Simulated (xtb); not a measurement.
# GFN1-xTB run of ZnAlSiH3O (SMILES [O]1[AlH][SiH2][Zn]1)

Aim: the energy change on altering one bond length of ZnAlSiH3O at GFN1-xTB, from 2 runs. 

The results are computed with xtb 6.7.1.

18 further runs of the same task are left out: 18 set aside as unsound or not needed.

## 1. The molecule

The species is ZnAlSiH3O (7 atoms), meant as a singlet with charge 0. As SMILES, `[O]1[AlH][SiH2][Zn]1`. Geometry: a GFN2-xTB relaxation, a rough one for these elements and not checked as a minimum.

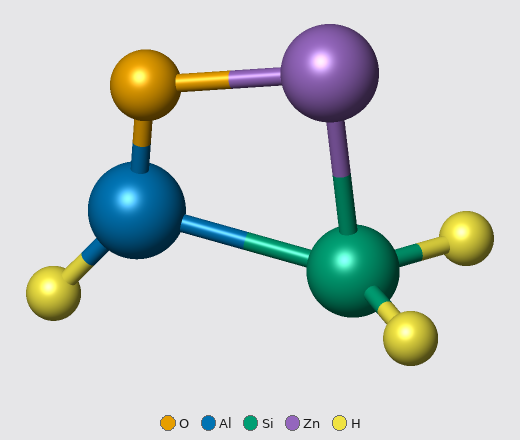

Viewed from a chosen angle; oxygen amber, aluminium blue, silicon teal, zinc purple, hydrogen yellow.

## 2. Energy and forces at GFN1-xTB

Contents of start.xyz:

```xyz
7

O     -1.815090    -0.550040    -0.663210
Al    -0.552940     0.069060    -1.421710
Si     0.877350     0.207720     0.598170
Zn    -1.259340    -0.729820     1.388710
H      0.000100     0.541190    -2.764640
H      0.988990     1.272580     1.632700
H      1.760930    -0.810690     1.229990
```

On the command line:

```sh
$ xtb --gfn 1 --grad --uhf 0 --json -- start.xyz | tee run.log
```

What it wrote:

```text
* xtb version 6.7.1
[...]
          :  # basis functions                  34          :
[...]
          :  # electrons                        18          :
[...]
          :  Hamiltonian                  GFN1-xTB          :
[...]
          :  net charge                          0          :
          :  unpaired electrons                  0          :
[...]
   *** convergence criteria satisfied after 11 iterations ***
[...]
         ::                     SUMMARY                     ::
         :::::::::::::::::::::::::::::::::::::::::::::::::::::
         :: total energy             -10.272056224190 Eh    ::
         :: gradient norm              0.048781720902 Eh/a0 ::
         :: HOMO-LUMO gap              3.145968555115 eV    ::
         ::.................................................::
         :: SCC energy               -10.319361670573 Eh    ::
         :: -> electrostatic           0.079795628849 Eh    ::
         :: repulsion energy           0.049623815201 Eh    ::
         :: dispersion energy         -0.002318368818 Eh    ::
         :: halogen bond corr.         0.000000000000 Eh    ::
         :: add. restraining           0.000000000000 Eh    ::
         :: total charge              -0.000000000000 e     ::
         :::::::::::::::::::::::::::::::::::::::::::::::::::::
[...]
         9        2.0000           -0.3831433             -10.4259 (HOMO)
        10                         -0.2675310              -7.2799 (LUMO)
[...]
     #   Z sym  total        # sym  WBO       # sym  WBO       # sym  WBO
 ---------------------------------------------------------------------------
     1   8      2.180 --     2      1.601     4      0.301     3      0.208
     2  13      3.415 --     1      1.601     5      0.851     3      0.694
                             4      0.177
     3  14      3.549 --     7      0.887     6      0.887     4      0.820
                             2      0.694     1      0.208
     4  30      1.376 --     3      0.820     1      0.301     2      0.177
     5   1      0.992 --     2      0.851
     6   1      0.992 --     3      0.887
     7   1      0.992 --     3      0.887
 ---------------------------------------------------------------------------
[...]
          | TOTAL ENERGY              -10.272056224190 Eh   |
          | GRADIENT NORM               0.048781720902 Eh/α |
          | HOMO-LUMO GAP               3.145968555115 eV   |
           -------------------------------------------------
[...]
```

Standard error:

```text
normal termination of xtb
```

Run time: 0.032 s. Hardware: 1 thread of Arm Neoverse N1, shared host.

## 3. The distorted shape

Contents of mol.xyz:

```xyz
7
AlH3OSiZn
O     -2.52197300     0.26470900    -1.16867900
Al    -1.25982300     0.88380900    -1.92717900
Si     0.17046700     1.02246900     0.09270100
Zn    -1.96622300     0.08492900     0.88324100
H     -0.70678300     1.35593900    -3.27010900
H      0.28210700     2.08732900     1.12723100
H      1.76093000    -0.81069000     1.22999000
```

On the command line:

```sh
$ xtb mol.xyz --grad --uhf 0 --gfn 1 | tee xtb.out
```

What it wrote:

```text
* xtb version 6.7.1
[...]
          :  # basis functions                  34          :
[...]
          :  # electrons                        18          :
[...]
          :  Hamiltonian                  GFN1-xTB          :
[...]
          :  net charge                          0          :
          :  unpaired electrons                  0          :
[...]
   *** convergence criteria satisfied after 11 iterations ***
[...]
         ::                     SUMMARY                     ::
         :::::::::::::::::::::::::::::::::::::::::::::::::::::
         :: total energy             -10.179344243892 Eh    ::
         :: gradient norm              0.071982279806 Eh/a0 ::
         :: HOMO-LUMO gap              2.093609764831 eV    ::
         ::.................................................::
         :: SCC energy               -10.219135602560 Eh    ::
         :: -> electrostatic           0.082224021700 Eh    ::
         :: repulsion energy           0.042392042373 Eh    ::
         :: dispersion energy         -0.002600683704 Eh    ::
         :: halogen bond corr.         0.000000000000 Eh    ::
         :: add. restraining           0.000000000000 Eh    ::
         :: total charge              -0.000000000000 e     ::
         :::::::::::::::::::::::::::::::::::::::::::::::::::::
[...]
         9        2.0000           -0.3769960             -10.2586 (HOMO)
        10                         -0.3000573              -8.1650 (LUMO)
[...]
     #   Z sym  total        # sym  WBO       # sym  WBO       # sym  WBO
 ---------------------------------------------------------------------------
     1   8      2.193 --     2      1.608     4      0.283     3      0.202
     2  13      3.458 --     1      1.608     5      0.847     3      0.650
                             4      0.182     7      0.121
     3  14      3.334 --     6      0.887     4      0.877     7      0.681
                             2      0.650     1      0.202
     4  30      1.471 --     3      0.877     1      0.283     2      0.182
     5   1      0.967 --     2      0.847
     6   1      0.999 --     3      0.887
     7   1      0.924 --     3      0.681     2      0.121
 ---------------------------------------------------------------------------
[...]
          | TOTAL ENERGY              -10.179344243892 Eh   |
          | GRADIENT NORM               0.071982279806 Eh/α |
          | HOMO-LUMO GAP               2.093609764831 eV   |
           -------------------------------------------------
[...]
```

Standard error:

```text
normal termination of xtb
```

Run time: 0.031 s. Hardware: 1 thread of Arm Neoverse N1, shared host.

## 4. What came out

At GFN1-xTB:

| quantity | value |
| --- | --- |
| first shape: total energy | -10.27206 Eh |
| first shape: dipole moment | 2.82 D |
| first shape: HOMO energy | -10.43 eV |
| first shape: LUMO energy | -7.28 eV |
| first shape: HOMO–LUMO gap | 3.15 eV |
| first shape: dispersion energy | -6.09 kJ/mol |
| first shape: largest force on an atom | 1.387 eV/Å |
| distorted shape: total energy | -10.17934 Eh |
| distorted shape: dipole moment | 4.30 D |
| distorted shape: HOMO energy | -10.26 eV |
| distorted shape: LUMO energy | -8.16 eV |
| distorted shape: HOMO–LUMO gap | 2.09 eV |
| distorted shape: dispersion energy | -6.83 kJ/mol |
| distorted shape: largest force on an atom | 2.308 eV/Å |
| energy change with the Si3–H7 bond stretched from 1.489 to 2.680 Å | 2.523 eV |

What this shows: With the Si3–H7 bond stretched from 1.489 to 2.680 Å the energy rises by 2.52 eV (58 kcal/mol). The first shape isn't relaxed at this level, so the change isn't measured from a minimum. The largest force (first shape) is 1.39 eV/Å: the shape isn't a stationary point for this species at this level.
